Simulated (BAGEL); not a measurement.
# ScNH3OF (SMILES [NH2][Sc]([OH])[F]) at B3LYP/cc-pVDZ (density fitting with qzvpp-jkfit)

What is the energy change on altering one bond length of ScNH3OF at B3LYP/cc-pVDZ (density fitting with qzvpp-jkfit)? 

The results are computed with BAGEL 1.2.2.

1 further run of the same task is left out (it didn't finish). Runs told in other sessions of the task aren't counted.

### 1 Starting point

ScNH3OF: 7 atoms, total charge 0, spin state singlet. As SMILES, `[NH2][Sc]([OH])[F]`. The shape comes from GFN2-xTB, which is rough for such elements, and wasn't checked as a minimum. This is one conformer, not always the lowest.

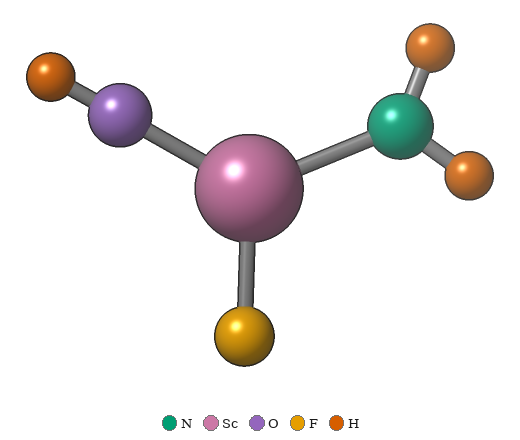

Viewed from a chosen angle; nitrogen teal, scandium pink, oxygen purple, fluorine amber, hydrogen orange.

### 2 The energy at B3LYP/cc-pVDZ (density fitting with qzvpp-jkfit)

The input, dft.json:

```json
{ "bagel" : [

{
  "title" : "molecule",
  "basis" : "cc-pvdz.json",
  "df_basis" : "qzvpp-jkfit",
  "angstrom" : "true",
  "geometry" : [
    { "atom" : "N", "xyz" : [      -0.833780,       1.224490,      -0.171300 ] },
    { "atom" : "Sc", "xyz" : [       0.059420,      -0.554960,      -0.167760 ] },
    { "atom" : "O", "xyz" : [       1.507520,      -1.064300,       0.762670 ] },
    { "atom" : "F", "xyz" : [      -0.708050,      -1.776030,      -1.237700 ] },
    { "atom" : "H", "xyz" : [      -1.657330,       1.413480,      -0.748490 ] },
    { "atom" : "H", "xyz" : [      -0.649910,       2.102190,       0.312810 ] },
    { "atom" : "H", "xyz" : [       2.282130,      -1.344860,       1.249780 ] }
  ]
},

{ "title" : "ks", "xc_func" : "b3lyp" },

{ "title" : "print", "file" : "orbitals.molden", "orbitals" : "true" }

]}
```

The basis set cc-pVDZ is read from a file made from the Basis Set Exchange's data (not shown).

The run is started by

```sh
$ BAGEL_NUM_THREADS=1 BAGEL dft.json > dft.out
```

The log of the run:

```text
* using 1 threads per process

  ===============================================================
  ===============================================================

  *** Geometry ***

  { "atom" : "N", "xyz" : [     -1.575616,      2.313951,     -0.323710 ] },
  { "atom" : "Sc", "xyz" : [      0.112288,     -1.048722,     -0.317020 ] },
  { "atom" : "O", "xyz" : [      2.848800,     -2.011236,      1.441237 ] },
  { "atom" : "F", "xyz" : [     -1.338021,     -3.356210,     -2.338914 ] },
  { "atom" : "H", "xyz" : [     -3.131900,      2.671090,     -1.414441 ] },
  { "atom" : "H", "xyz" : [     -1.228152,      3.972563,      0.591125 ] },
  { "atom" : "H", "xyz" : [      4.312601,     -2.541417,      2.361742 ] },

  Number of auxiliary basis functions:      549

  Since a DF basis is specified, we compute 2- and 3-index integrals:
    o Being stored without compression. Storage requirement is 0.044 GB

  Number of basis functions:      100
  Number of electrons      :       48

    * METHOD: MOLECULE                             0.40

  *** Kohn-Sham DFT ***

    * Removing 11226 points whose weight is below 1.00e-10
    * Grid points: 93116

  === Nuclear Repulsion ===
   206.9858930753

       - DIIS with orbital gradients will be used.

  === KS iteration (b3lyp / cc-pvdz.json) ===
      0       -940.19538735          0.09361796           0.41
      1       -833.74856970          0.17904056           0.36
      2       -900.81897953          0.09062412           0.36
      3       -917.00792081          0.22505503           0.36
      4       -929.92975965          0.24047119           0.35
      5       -933.74362767          0.22956437           0.42
      6       -943.16964753          0.19478404           0.42
      7       -879.76683616          0.26969840           0.42
      8       -949.74822889          0.09597795           0.36
      9       -945.20061480          0.14915607           0.36
     10       -973.57255531          0.13290893           0.35
     11       -973.88505150          0.12899938           0.35
     12       -976.93620540          0.12670598           0.35
     13       -975.21690747          0.13279070           0.42
     14       -933.01856202          0.12536480           0.42
     15       -971.27027470          0.12316843           0.42
     16       -983.87865327          0.10370205           0.35
     17       -973.95767514          0.10482292           0.36
     18       -988.81827836          0.06657701           0.35
     19       -984.40894607          0.06665540           0.35
     20       -958.12208210          0.15782483           0.35
     21       -991.99912467          0.02397552           0.41
     22       -991.23796258          0.04747959           0.41
     23       -992.38165875          0.01564584           0.41
     24       -992.45837782          0.01223667           0.37
     25       -992.53955622          0.00680860           0.34
     26       -992.56945101          0.00111090           0.35
     27       -992.56978720          0.00095885           0.35
     28       -992.57047147          0.00005852           0.34
     29       -992.57047357          0.00002577           0.38
     30       -992.57047401          0.00001337           0.41
     31       -992.57047411          0.00000844           0.42
     32       -992.57047417          0.00000188           0.40
     33       -992.57047417          0.00000066           0.35
     34       -992.57047417          0.00000027           0.36
     35       -992.57047417          0.00000008           0.34
     36       -992.57047417          0.00000004           0.34
     37       -992.57047417          0.00000002           0.35
     38       -992.57047417          0.00000002           0.42
     39       -992.57047417          0.00000000           0.42
    * SCF iteration converged.

    * Permanent dipole moment:
           (   -0.486778,    -0.475322,    -0.551374) a.u.

    * METHOD: KS                                  15.56

    * METHOD: PRINT                                0.02

  ===============================================================
```

Wall time 16 s (1 thread of Arm Neoverse V2, shared host); peak memory 0.45 GiB.

### 3 The distorted shape at the same level

The input, dft.json:

```json
{ "bagel" : [

{
  "title" : "molecule",
  "basis" : "cc-pvdz.json",
  "df_basis" : "qzvpp-jkfit",
  "angstrom" : true,
  "geometry" : [
    { "atom" : "N", "xyz" : [      -0.710224,       1.196136,      -0.084705 ] },
    { "atom" : "Sc", "xyz" : [       0.182976,      -0.583314,      -0.081165 ] },
    { "atom" : "O", "xyz" : [       1.631076,      -1.092654,       0.849265 ] },
    { "atom" : "F", "xyz" : [      -0.584494,      -1.804384,      -1.151105 ] },
    { "atom" : "H", "xyz" : [      -1.657330,       1.413480,      -0.748490 ] },
    { "atom" : "H", "xyz" : [      -0.526354,       2.073836,       0.399405 ] },
    { "atom" : "H", "xyz" : [       2.405686,      -1.373214,       1.336375 ] }
  ]
},

{
  "title" : "ks",
  "xc_func" : "b3lyp"
},

{
  "title" : "print",
  "file" : "orbitals.molden",
  "orbitals" : true
}

]}
```

The basis set cc-pVDZ is read from a file made from the Basis Set Exchange's data (not shown).

The run is started by

```sh
$ BAGEL_NUM_THREADS=1 BAGEL dft.json > dft.out
```

The log of the run:

```text
* using 1 threads per process

  ===============================================================
  ===============================================================

  *** Geometry ***

  { "atom" : "N", "xyz" : [     -1.342129,      2.260369,     -0.160069 ] },
  { "atom" : "Sc", "xyz" : [      0.345775,     -1.102304,     -0.153380 ] },
  { "atom" : "O", "xyz" : [      3.082287,     -2.064817,      1.604878 ] },
  { "atom" : "F", "xyz" : [     -1.104534,     -3.409792,     -2.175273 ] },
  { "atom" : "H", "xyz" : [     -3.131900,      2.671090,     -1.414441 ] },
  { "atom" : "H", "xyz" : [     -0.994665,      3.918982,      0.754766 ] },
  { "atom" : "H", "xyz" : [      4.546088,     -2.594998,      2.525383 ] },

  Number of auxiliary basis functions:      549

  Since a DF basis is specified, we compute 2- and 3-index integrals:
    o Being stored without compression. Storage requirement is 0.044 GB

  Number of basis functions:      100
  Number of electrons      :       48

    * METHOD: MOLECULE                             0.38

  *** Kohn-Sham DFT ***

    * Removing 11010 points whose weight is below 1.00e-10
    * Grid points: 93332

  === Nuclear Repulsion ===
   206.2560112650

       - DIIS with orbital gradients will be used.

  === KS iteration (b3lyp / cc-pvdz.json) ===
      0       -940.51443464          0.09348073           0.44
      1       -835.54694933          0.18448508           0.40
      2       -901.26379041          0.09063623           0.36
      3       -906.50009181          0.21699828           0.35
      4       -925.50136871          0.24189527           0.35
      5       -930.36951200          0.23214559           0.35
      6       -939.94875259          0.21355009           0.36
      7       -877.09482051          0.25756138           0.35
      8       -949.90420589          0.09953712           0.35
      9       -942.56087848          0.16151438           0.36
     10       -969.99437583          0.13468555           0.37
     11       -974.08581071          0.11461532           0.42
     12       -984.13860654          0.10044585           0.43
     13       -979.80092673          0.10461863           0.42
     14       -948.40324080          0.11656586           0.36
     15       -988.51207560          0.06823750           0.36
     16       -982.86514065          0.07182491           0.36
     17       -991.59632379          0.03098535           0.36
     18       -992.01867314          0.02781778           0.37
     19       -992.42173157          0.01305864           0.36
     20       -992.52797703          0.00610949           0.36
     21       -992.55077381          0.00260844           0.36
     22       -992.55704987          0.00055963           0.36
     23       -992.55729161          0.00013205           0.42
     24       -992.55730400          0.00002358           0.42
     25       -992.55730434          0.00001321           0.42
     26       -992.55730443          0.00000736           0.36
     27       -992.55730446          0.00000382           0.35
     28       -992.55730447          0.00000041           0.35
     29       -992.55730447          0.00000043           0.35
     30       -992.55730447          0.00000011           0.35
     31       -992.55730447          0.00000003           0.36
     32       -992.55730447          0.00000001           0.35
    * SCF iteration converged.

    * Permanent dipole moment:
           (   -0.486096,    -0.479463,    -0.552428) a.u.

    * METHOD: KS                                  12.83

    * METHOD: PRINT                                0.02

  ===============================================================
```

It took 14 s on 1 thread of Arm Neoverse V2, shared host; peak memory 0.46 GiB.

### 4 Summary of results

Level: B3LYP/cc-pVDZ (density fitting with qzvpp-jkfit).

```
                                                         quantity          value
                                        first shape: total energy  -992.57047 Eh
                                       first shape: dipole moment         2.23 D
                                         first shape: HOMO energy       -6.58 eV
                                         first shape: LUMO energy       -1.76 eV
                                       first shape: HOMO–LUMO gap        4.82 eV
                                    distorted shape: total energy  -992.55730 Eh
                                   distorted shape: dipole moment         2.23 D
                                     distorted shape: HOMO energy       -6.56 eV
                                     distorted shape: LUMO energy       -1.77 eV
                                   distorted shape: HOMO–LUMO gap        4.79 eV
energy change with the N1–H5 bond stretched from 1.023 to 1.177 Å       0.358 eV
```

**Reading.** With the N1–H5 bond stretched from 1.023 to 1.177 Å the energy rises by 0.36 eV (8.3 kcal/mol). The first shape isn't relaxed at this level, so the change isn't measured from a minimum.
